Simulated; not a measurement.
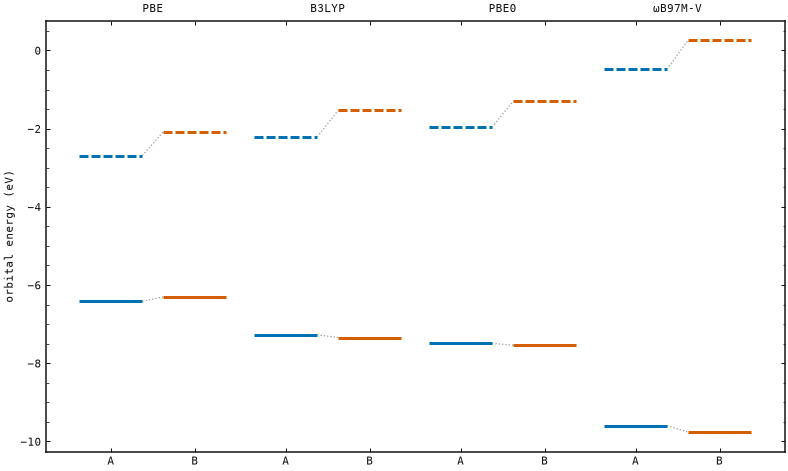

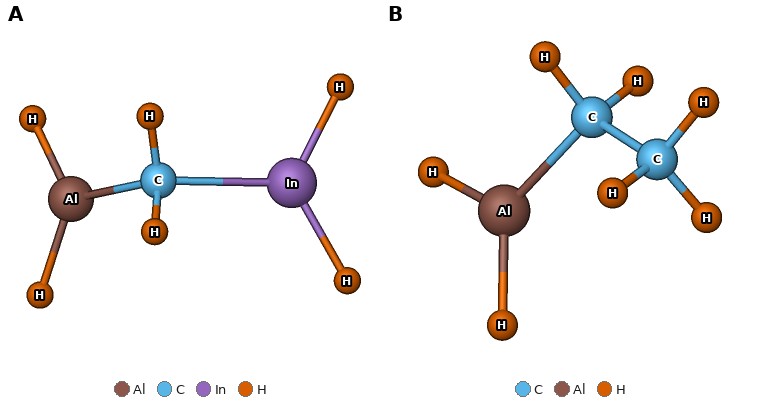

One change: A, CH₆AlIn (SMILES [AlH2][CH2][InH2]), becomes B, C₂H₇Al (SMILES C[CH2][AlH2]). InH₂ on C is replaced by CH₃. HOMO (solid) and LUMO (dashed) computed in def2-TZVPP at PBE0-D4/def2-TZVP geometries, both minima by their frequencies, gas phase. Empty levels above zero depend strongly on the basis.

Question: What does the change do to HOMO and LUMO?

Answer: PBE: the HOMO rises by 0.11 eV, the LUMO rises by 0.61 eV, and the separation goes from 3.73 to 4.22 eV. B3LYP: the HOMO falls by 0.07 eV, the LUMO rises by 0.68 eV, and the separation goes from 5.06 to 5.81 eV. PBE0: the HOMO falls by 0.05 eV, the LUMO rises by 0.66 eV, and the separation goes from 5.53 to 6.24 eV. ωB97M-V: the HOMO falls by 0.16 eV, the LUMO rises by 0.74 eV, and the separation goes from 9.12 to 10.02 eV.

Question: Do the functionals agree on the effect?

Answer: Not on every direction; the HOMO shift lies between −0.16 and 0.11 eV and the LUMO shift between 0.61 and 0.74 eV, while the separations themselves differ by up to 5.8 eV between functionals.

Caveats: core potentials past krypton; spin-orbit coupling is left out, and with In it can shift these values.
